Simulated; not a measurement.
BH5O2F2: geometry relaxation

The run: geometry relaxation of BH5O2F2. Method and program: RKS PBE0-D4/cc-pVDZ.

The input holds or restrains some coordinates. It belongs to a series of runs on one base structure; here: pulled along the bonds that form and break, towards end A. Figures and captions count atoms from 1; the log counts them from 0 in places.

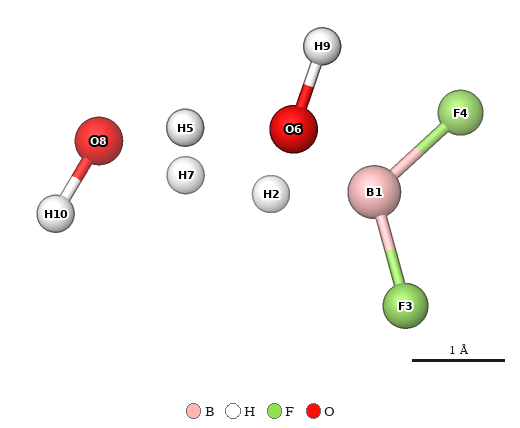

Figure 1. The input geometry (ball-and-stick view, seen at a tilt; atoms are numbered from 1 in the order of the input). Bond lengths as drawn: B–F 1.32 to 1.33 Å and H–O 0.96 Å.

## Key numbers

```json
{"quantity": "outcome", "value": "converged under the restraints of the input"}
{"quantity": "total energy", "value": "−10278.5059 eV"}
{"quantity": "mean-field energy", "value": "−10278.4178 eV"}
{"quantity": "largest force (length of the vector) at the end, held atoms and coordinates included", "value": "0.853 eV/Å"}
{"quantity": "hardware", "value": "2 threads of AMD EPYC (Zen 3), 24 GiB of memory available, shared host"}
{"quantity": "wall time", "value": "17 s (CPU time 32 s)"}
{"quantity": "peak memory", "value": "0.21 GiB"}
```

## The input
```yaml
crystal:
  periodic: [false, false, false]
  atoms:
    - { symbol: B, position_ang: [-0.6209, -0.0649, -1.0788] }
    - { symbol: H, position_ang: [-0.0335, -1.2264, -0.3068] }
    - { symbol: F, position_ang: [0.0916, 0.1375, -2.1732] }
    - { symbol: F, position_ang: [-1.9396, -0.1676, -1.1707] }
    - { symbol: H, position_ang: [0.43, 0.5583, 0.9214] }
    - { symbol: O, position_ang: [-0.2667, 1.2031, 0.0675] }
    - { symbol: H, position_ang: [0.4943, -1.0948, 0.515] }
    - { symbol: O, position_ang: [1.0101, -0.4321, 1.4775] }
    - { symbol: H, position_ang: [-1.1096, 1.4229, 0.4694] }
    - { symbol: H, position_ang: [1.9443, -0.3361, 1.2787] }
basis:
  gaussian: { orbitals: cc-pVDZ }
hamiltonian:
  xc: pbe0
  dispersion: d4
relax:
  f_tol: 0.15
  max_steps: 25
  restrain:
    - { distance: [0, 5], at: 2.8, k: 30.0 }
    - { distance: [4, 7], at: 2.27, k: 30.0 }
    - { distance: [6, 1], at: 1.92, k: 30.0 }
    - { distance: [0, 1], at: 1.15, k: 30.0 }
    - { distance: [4, 5], at: 0.97, k: 30.0 }
    - { distance: [6, 7], at: 0.97, k: 30.0 }
```

Run as:
```bash
dft run input.yaml --threads 2 --pin off --max-ram 3072MiB --backend cpu --events-out ev --progress --plain --runs-dir out
```

## Log
```
The last accepted step is kept in [file] (removed where the run ends without a failure and the disk answers)
Engine: dft, x86_64-unknown-linux-gnu
Functional definition: PBE0
  parameter a = 0.25
  parameter kappa = 0.804
  parameter beta = 0.06672455060314922
  exchange = (1 - a)*pbe_x(kappa = kappa, mu = beta*pi^2/3) + a*exact_x
  correlation = pbe_c(beta = beta)
973 factors; integrals over basis functions are off by at most 3.8e-4 eV
mean field evaluation 1: about -10271.9797 eV, gradient 5.9e1 eV
mean field evaluation 2: about -10265.7021 eV, gradient 8.4e1 eV
mean field evaluation 4: about -10277.5787 eV, gradient 2.9e0 eV
mean field evaluation 8: about -10277.6460 eV, gradient 5.6e-2 eV
mean field evaluation 16: about -10277.6460 eV, gradient 2.8e-5 eV
mean field -10277.64596974 eV, -377.6965229495 hartree, gradient 2.8e-5 eV, S^2 0.000000; 0 other end points of the search recorded, 0 dependent functions left out
the calculation of the forces begins
reference -10277.64599217 eV, -377.6965237735 hartree; 22, 22 occupied and 73, 73 virtual orbitals, 973 factors
relax step   1: F+E_penalty+E_count = -10277.76310819 eV  Δ(F+E_penalty+E_count) = +0.000e0 eV  max|allowed force component| = 2.740e0 eV/Å  E_restraint = 49.42112027 eV  max|allowed force component, restraints' pulls added| = 3.176e1 eV/Å  Δτ_max = 0.0000 Å  (27 SCF iters, accepted)
  distance B 0 - O 5 = 1.7456 Å
  distance H 4 - O 7 = 1.2754 Å
  distance H 6 - H 1 = 0.9855 Å
  distance B 0 - H 1 = 1.5133 Å
  distance H 4 - O 5 = 1.2768 Å
  distance H 6 - O 7 = 1.2774 Å
these checks for a lower state are left out or cut short: starts, cluster_reference, orbital_swaps, neighbouring_geometries, increment
973 factors; integrals over basis functions are off by at most 1.2e-3 eV
mean field -10278.17033698 eV, -377.7157930901 hartree, gradient 8.6e-6 eV, S^2 0.000000; 0 other end points of the search recorded, 0 dependent functions left out
[... from here on the field's lines of each further geometry are left out, up to the last ...]
relax step   2: F+E_penalty+E_count = -10278.27323619 eV  Δ(F+E_penalty+E_count) = -5.101e-1 eV  max|allowed force component| = 2.663e0 eV/Å  E_restraint = 21.90369182 eV  max|allowed force component, restraints' pulls added| = 2.132e1 eV/Å  Δτ_max = 0.1949 Å  (33 SCF iters, accepted)
relax step   3: F+E_penalty+E_count = -10278.42464462 eV  Δ(F+E_penalty+E_count) = -1.514e-1 eV  max|allowed force component| = 2.766e0 eV/Å  E_restraint = 5.84018132 eV  max|allowed force component, restraints' pulls added| = 1.240e1 eV/Å  Δτ_max = 0.1920 Å  (34 SCF iters, accepted)
relax step   4: F+E_penalty+E_count = -10278.28476994 eV  Δ(F+E_penalty+E_count) = +1.399e-1 eV  max|allowed force component| = 1.806e0 eV/Å  E_restraint = 0.27700690 eV  max|allowed force component, restraints' pulls added| = 3.816e0 eV/Å  Δτ_max = 0.1959 Å  (35 SCF iters, accepted)
relax step   5: F+E_penalty+E_count = -10278.18369549 eV  Δ(F+E_penalty+E_count) = +1.011e-1 eV  max|allowed force component| = 2.439e0 eV/Å  E_restraint = 0.02958263 eV  max|allowed force component, restraints' pulls added| = 2.083e0 eV/Å  Δτ_max = 0.1949 Å  (34 SCF iters, accepted)
relax step   6: F+E_penalty+E_count = -10278.31818512 eV  Δ(F+E_penalty+E_count) = -1.345e-1 eV  max|allowed force component| = 2.337e0 eV/Å  E_restraint = 0.06421309 eV  max|allowed force component, restraints' pulls added| = 3.618e0 eV/Å  Δτ_max = 0.1985 Å  (33 SCF iters, accepted)
relax step   7: F+E_penalty+E_count = -10278.49648149 eV  Δ(F+E_penalty+E_count) = -1.783e-1 eV  max|allowed force component| = 6.637e-1 eV/Å  E_restraint = 0.02030815 eV  max|allowed force component, restraints' pulls added| = 6.707e-1 eV/Å  Δτ_max = 0.1999 Å  (28 SCF iters, accepted)
relax step   8: F+E_penalty+E_count = -10278.50373345 eV  Δ(F+E_penalty+E_count) = -7.252e-3 eV  max|allowed force component| = 7.120e-1 eV/Å  E_restraint = 0.01814978 eV  max|allowed force component, restraints' pulls added| = 5.187e-1 eV/Å  Δτ_max = 0.0507 Å  (29 SCF iters, accepted)
the calculation of the forces begins
reference -10278.41780947 eV, -377.7248875363 hartree; 22, 22 occupied and 73, 73 virtual orbitals, 973 factors
relax step   9: F+E_penalty+E_count = -10278.50590791 eV  Δ(F+E_penalty+E_count) = -2.174e-3 eV  max|allowed force component| = 7.453e-1 eV/Å  E_restraint = 0.01215802 eV  max|allowed force component, restraints' pulls added| = 8.599e-2 eV/Å  Δτ_max = 0.1184 Å  (28 SCF iters, accepted)
```

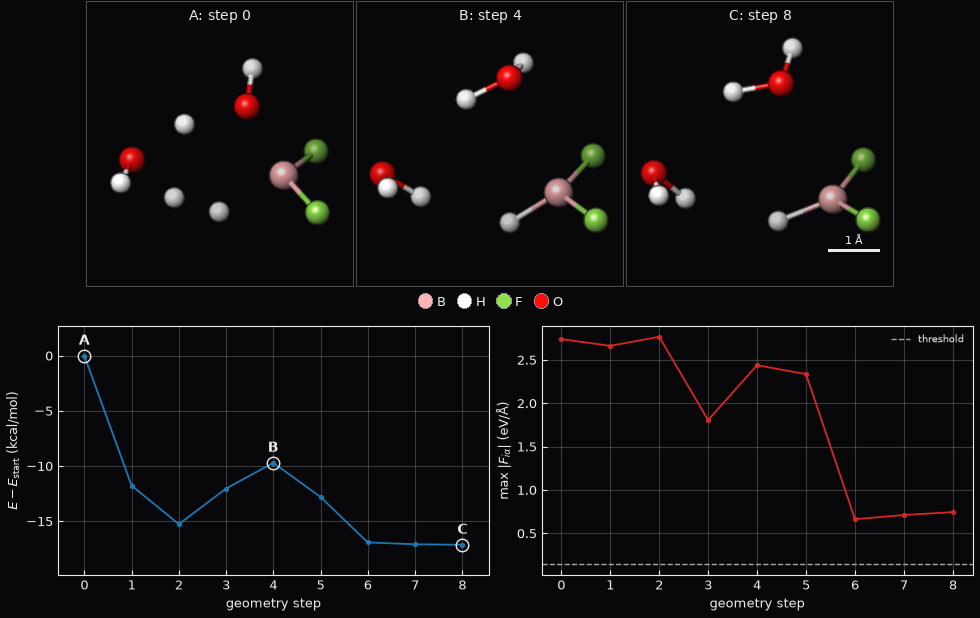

Figure 2. Frames of the restrained relaxation (ball-and-stick view, seen at a tilt) above the curves, on which the letters mark them (the first geometry is step 0 here and step 1 in the log).

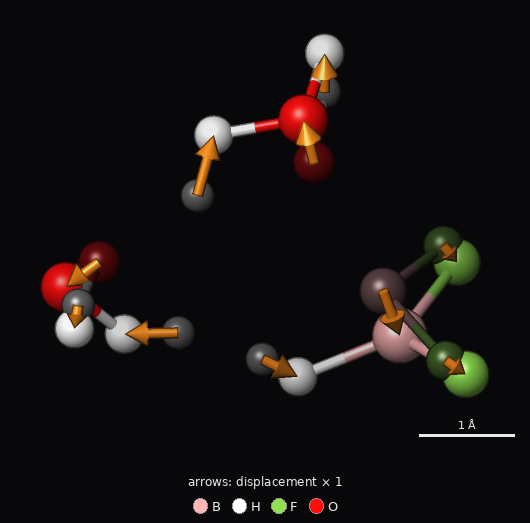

Figure 3. Start (faint) and end (solid) with the displacements as orange arrows, at true length (ball-and-stick view, seen at a tilt). The two geometries are laid on each other by the best rigid fit. The atom that moves furthest after the best rigid fit is H5 (0.66 Å). By element the largest moves are H 0.66 Å, B 0.55 Å, O 0.51 Å, F 0.26 Å. Distances before and after: B1–H2 1.513 → 1.175 Å, H5–O6 1.277 → 0.969 Å, O6–H9 0.959 → 0.966 Å. New bonds form: B1–H2 (1.51 → 1.17 Å), H5–O6 (1.28 → 0.97 Å), H7–O8 (1.28 → 0.97 Å). The energy falls by 17.1 kcal/mol in 8 geometry steps. Largest force component: 2.7 eV/Å at the start, 0.75 eV/Å at the end. (Atoms are counted from 1 in the order of the input.)

```
  distance B 0 - O 5 = 2.7901 Å
  distance H 4 - O 7 = 2.2609 Å
  distance H 6 - H 1 = 1.9233 Å
  distance B 0 - H 1 = 1.1748 Å
  distance H 4 - O 5 = 0.9692 Å
  distance H 6 - O 7 = 0.9682 Å
973 factors; integrals over basis functions are off by at most 6.3e-4 eV
mean field -10278.41778578 eV, -377.7248866654 hartree, gradient 1.1e-5 eV, S^2 0.000000; 1 other end points of the search recorded, 0 dependent functions left out
the calculation of the forces begins
reference -10278.41780947 eV, -377.7248875363 hartree; 22, 22 occupied and 73, 73 virtual orbitals, 973 factors
Total energy: -10278.50593161 eV, -377.7281259651 hartree
Atom 0 at    -0.670218    -0.504529    -1.417953 Å, force    -0.213437     0.745272    -0.354802 eV/Å
Atom 1 at    -0.160216    -1.275133    -0.692554 Å, force     0.313372    -0.470629     0.458152 eV/Å
Atom 2 at     0.017538     0.038319    -2.411865 Å, force    -0.012046    -0.012142     0.017372 eV/Å
Atom 3 at    -1.976293    -0.284215    -1.358908 Å, force    -0.072989     0.008130     0.019834 eV/Å
Atom 4 at     0.108365     1.114298     1.082120 Å, force     0.106577    -0.181384     0.056194 eV/Å
Atom 5 at    -0.259465     1.620926     0.342254 Å, force    -0.035866    -0.241188    -0.193123 eV/Å
Atom 6 at     0.767965    -1.258574     0.991888 Å, force     0.056127     0.030507     0.120719 eV/Å
Atom 7 at     1.257327    -0.747396     1.652733 Å, force    -0.169295     0.164655    -0.124029 eV/Å
Atom 8 at    -1.159644     1.824741     0.626373 Å, force     0.025324    -0.045321     0.002013 eV/Å
Atom 9 at     2.074642    -0.528536     1.185912 Å, force     0.002232     0.002100    -0.002329 eV/Å
Dipole moment:     0.067646    -0.220170     0.185348 e Å
```

## Trajectory as extended XYZ (Å, eV, eV/Å), 9 frames, from step=1 to step=9
```
10
Properties=species:S:1:pos:R:3:forces:R:3 step=1 energy=-10277.76311
B    -0.6209   -0.0649   -1.0788    1.2588   1.0491   2.7403
H    -0.0335   -1.2264   -0.3068   -0.9553   0.5275  -1.3519
F     0.0916    0.1375   -2.1732    0.5440  -0.0525  -0.4838
F    -1.9396   -0.1676   -1.1707   -0.7474  -0.3026   0.0886
H     0.4300    0.5583    0.9214   -0.0883  -0.4867  -0.2279
O    -0.2667    1.2031    0.0675    0.7806  -2.4379  -0.8283
H     0.4943   -1.0948    0.5150    0.8867   1.3718   1.4335
O     1.0101   -0.4321    1.4775   -1.7012   0.2747  -1.3819
H    -1.1096    1.4229    0.4694   -0.4145   0.0694   0.2226
H     1.9443   -0.3361    1.2787    0.4366  -0.0128  -0.2111
10
Properties=species:S:1:pos:R:3:forces:R:3 step=2 energy=-10278.27324
B    -0.6260   -0.2067   -1.1396    1.1357  -0.7613   1.7457
H    -0.1404   -1.2183   -0.4696   -0.5127   0.8730  -0.5894
F     0.0967    0.1350   -2.1893    0.2787   0.4000  -0.6447
F    -1.9521   -0.1729   -1.1771   -0.6847   0.3073  -0.0423
H     0.3553    0.6755    0.8592   -1.6387   1.3492  -0.9382
O    -0.2206    1.3064    0.1673    1.5565  -2.3519  -0.0413
H     0.5895   -1.0598    0.6624    1.8348   1.5524   2.6627
O     1.0576   -0.5466    1.5284   -2.2553  -1.1204  -2.3436
H    -1.1184    1.4282    0.4810   -0.2629  -0.0531   0.5896
H     1.9585   -0.3409    1.2772    0.5489  -0.1953  -0.3983
10
Properties=species:S:1:pos:R:3:forces:R:3 step=3 energy=-10278.42464
B    -0.6452   -0.3741   -1.2316   -0.3549   1.4465  -0.5902
H    -0.2085   -1.2136   -0.5753    0.5238  -1.1334   0.7817
F     0.0993    0.1474   -2.2018   -0.3053  -0.0775  -0.1024
F    -1.9655   -0.1611   -1.1792    0.1559   0.1188  -0.2130
H     0.2683    0.8270    0.7958    1.2384  -2.1406   2.5586
O    -0.1760    1.4261    0.2632   -2.0149   1.9920  -2.7665
H     0.6857   -1.0436    0.8020   -0.3956  -0.7678  -1.2825
O     1.0993   -0.6888    1.5672    1.0878   1.1052   1.3286
H    -1.1215    1.4260    0.4904    0.5539  -0.1432   0.2672
H     1.9641   -0.3454    1.2693   -0.4890  -0.4000   0.0187
10
Properties=species:S:1:pos:R:3:forces:R:3 step=4 energy=-10278.28477
B    -0.6895   -0.4755   -1.3501   -0.3809   1.8064  -0.2756
H    -0.2543   -1.2995   -0.6633    0.4599  -1.0627   0.5451
F     0.0806    0.1515   -2.2356   -0.5059  -0.4122   0.0206
F    -1.9811   -0.1435   -1.2084    0.4517  -0.1548  -0.3811
H     0.2522    0.9671    0.8181    0.9121  -1.5279   1.5542
O    -0.1933    1.6133    0.3180   -1.6890   1.1263  -1.3715
H     0.7438   -1.0986    0.8944   -0.7121  -0.6570  -1.2100
O     1.2064   -0.8184    1.6625    1.3310   1.2978   0.7068
H    -1.1434    1.4444    0.4837    0.7265   0.1297   0.0197
H     1.9786   -0.3410    1.2807   -0.5934  -0.5456   0.3919
10
Properties=species:S:1:pos:R:3:forces:R:3 step=5 energy=-10278.18369
B    -0.6575   -0.4032   -1.2946   -0.8870  -0.3794  -2.4394
H    -0.2559   -1.3643   -0.7175    0.4243   0.1846   0.8135
F     0.0316    0.0275   -2.3778   -0.3821   0.1277   1.2811
F    -1.9982   -0.2207   -1.3208    0.9758   0.4657   0.4959
H     0.2223    1.0808    0.9468    0.2711  -0.4189   0.5929
O    -0.2131    1.7521    0.4159   -0.8351  -0.4286  -0.7009
H     0.7707   -1.1588    0.8972   -0.0496  -0.2073  -0.0524
O     1.2294   -0.8169    1.6736    0.4391   0.7399  -0.4070
H    -1.1585    1.5191    0.5041    0.4877   0.2656   0.0899
H     2.0292   -0.4157    1.2731   -0.4443  -0.3493   0.3263
10
Properties=species:S:1:pos:R:3:forces:R:3 step=6 energy=-10278.31819
B    -0.6715   -0.5041   -1.3939   -0.8079   1.3193  -0.9343
H    -0.2341   -1.3772   -0.7145    0.1732  -0.1621   0.1848
F     0.0444    0.0395   -2.4017   -0.6035  -0.5338   0.9379
F    -1.9864   -0.1677   -1.2983    1.2671  -0.3244  -0.0596
H     0.1715    1.1968    1.0996   -0.3821   0.7452  -1.6739
O    -0.2336    1.6777    0.2964   -1.1374  -1.5845   2.3367
H     0.8095   -1.2192    0.9026    0.0637   0.1937   0.4890
O     1.2086   -0.7458    1.6588    0.9086   0.2736  -1.1056
H    -1.1978    1.6039    0.5845    1.5748   0.3165  -0.7884
H     2.0894   -0.5040    1.2663   -1.0565  -0.2435   0.6134
10
Properties=species:S:1:pos:R:3:forces:R:3 step=7 energy=-10278.49648
B    -0.7024   -0.4931   -1.4479   -0.6637   0.5736  -0.3893
H    -0.2156   -1.2375   -0.6684    0.1766  -0.2878   0.3335
F     0.0110   -0.0011   -2.4519   -0.0365   0.0022   0.1366
F    -2.0274   -0.2802   -1.4584    0.5922  -0.0423   0.1081
H     0.1806    1.1492    1.1162    0.2947  -0.4370   0.3127
O    -0.2283    1.5791    0.3593   -0.6155   0.0251  -0.3501
H     0.7827   -1.2111    0.9728    0.0820   0.0582   0.1388
O     1.2636   -0.7523    1.6779   -0.2648   0.1435  -0.0638
H    -1.1412    1.7255    0.6616    0.3253  -0.0326  -0.1506
H     2.0769   -0.4788    1.2388    0.1097  -0.0029  -0.0757
10
Properties=species:S:1:pos:R:3:forces:R:3 step=8 energy=-10278.50373
B    -0.6934   -0.4932   -1.4437   -0.6408   0.7120  -0.3206
H    -0.2066   -1.2444   -0.6741    0.2115  -0.3606   0.3548
F     0.0136    0.0007   -2.4500   -0.0344  -0.0221   0.0918
F    -2.0117   -0.2507   -1.4212    0.5187  -0.0817   0.0510
H     0.1574    1.1258    1.1050    0.2847  -0.3590   0.2775
O    -0.2364    1.5877    0.3572   -0.4359  -0.0701  -0.3441
H     0.7584   -1.1679    0.9834    0.0339  -0.0299   0.0466
O     1.2796   -0.7485    1.6810   -0.2550   0.2008   0.0165
H    -1.1580    1.7067    0.6353    0.1997  -0.0066  -0.0918
H     2.0971   -0.5162    1.2270    0.1176   0.0171  -0.0816
10
Properties=species:S:1:pos:R:3:forces:R:3 step=9 energy=-10278.50591
B    -0.6702   -0.5045   -1.4180   -0.2134   0.7453  -0.3548
H    -0.1602   -1.2751   -0.6926    0.3134  -0.4706   0.4582
F     0.0175    0.0383   -2.4119   -0.0120  -0.0121   0.0174
F    -1.9763   -0.2842   -1.3589   -0.0730   0.0081   0.0198
H     0.1084    1.1143    1.0821    0.1066  -0.1814   0.0562
O    -0.2595    1.6209    0.3423   -0.0359  -0.2412  -0.1931
H     0.7680   -1.2586    0.9919    0.0561   0.0305   0.1207
O     1.2573   -0.7474    1.6527   -0.1693   0.1647  -0.1240
H    -1.1596    1.8247    0.6264    0.0253  -0.0453   0.0020
H     2.0746   -0.5285    1.1859    0.0022   0.0021  -0.0023
```
